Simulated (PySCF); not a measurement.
## Electronic structure of FH2P (SMILES FP) in real space

Input

```
{"job": {"kind": "nmr", "xc": "PBE0", "basis": "pcSseg-1"}, "charge": 0, "multiplicity": 1}
F      1.350672    -0.160190     0.029223
P     -0.179343    -0.007609     0.575774
H     -0.698721    -0.912844    -0.366031
H     -0.462374     1.085416    -0.261820
```

Launched as:

```sh
OMP_NUM_THREADS=1 python probes_run.py task.json out
```

Geometry: GFN2-xTB.

Theory: PBE0/pcSseg-1, SCF density, gas phase, non-relativistic in PySCF.

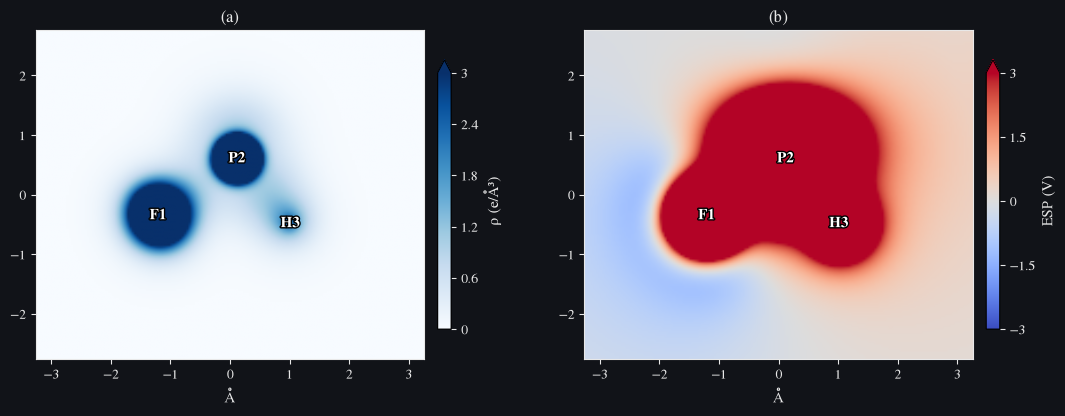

Figure 1. (a) total electron density; (b) electrostatic potential on the plane of atoms F1, P2 and H3.

Question: Interpret the plot.

Answer: Atoms in the plane: F, P and H. P–F (1.63 Å): ρ at the midpoint is about 1.2 e/Å³. P–H (1.41 Å): the density is about 1.1 e/Å³ at the midpoint. In this plane, outside the dense part of the molecule, the potential is most negative (−1.2 V) near F1.

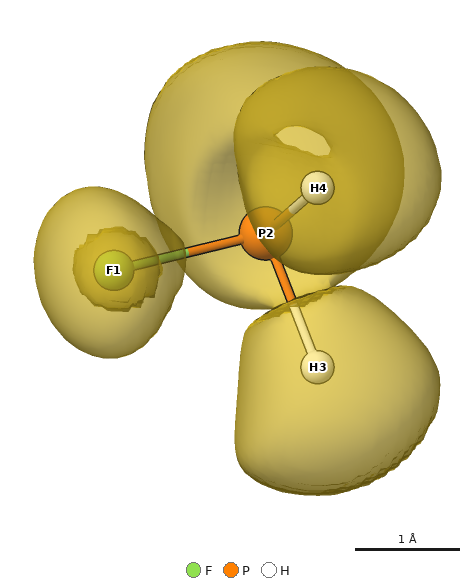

Figure 2. Isosurface of the ELF at 0.75 (yellow), seen at an oblique angle. Core shells and regions of very low density are left out.

Question: Describe the localisation domains.

Answer: The ELF exceeds this value in one region wrapped around F (its lone pairs, merged into a ring or cap) and one joined region spread over several atoms (H, P), in which their bonds and any lone pairs are merged. Profiles from the grid: P–F (1.63 Å): the ELF peaks at about 0.80 between the atoms (a shared but strongly polarised pair). P–H (1.41 Å): the ELF climbs to about 1 towards the hydrogen, as it does in any bond to H.

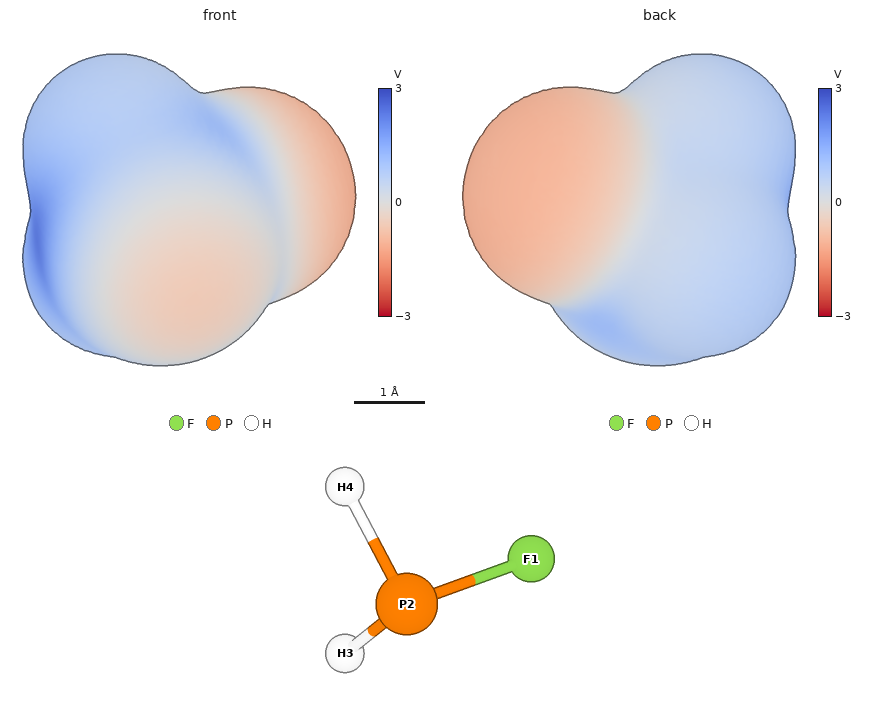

Figure 3. The molecular electrostatic potential painted on the density surface at 0.002 e/bohr³, seen from the front and from behind; red is negative and blue positive. The bare structure is drawn below in the same view.

Question: Describe the electrostatic potential map.

Answer: The most negative region (about −1.1 V, or −25 kcal/mol for a unit charge) lies over F1, the most positive (about +2.2 V, or +51 kcal/mol for a unit charge) over P2.

Question: How polar is the molecule by this calculation?

Answer: Its dipole moment is 1.80 D.

Time and hardware: the PBE0/pcSseg-1 NMR shielding run behind this (4 atoms in its input) took 2.8 s on one thread (processor not recorded).
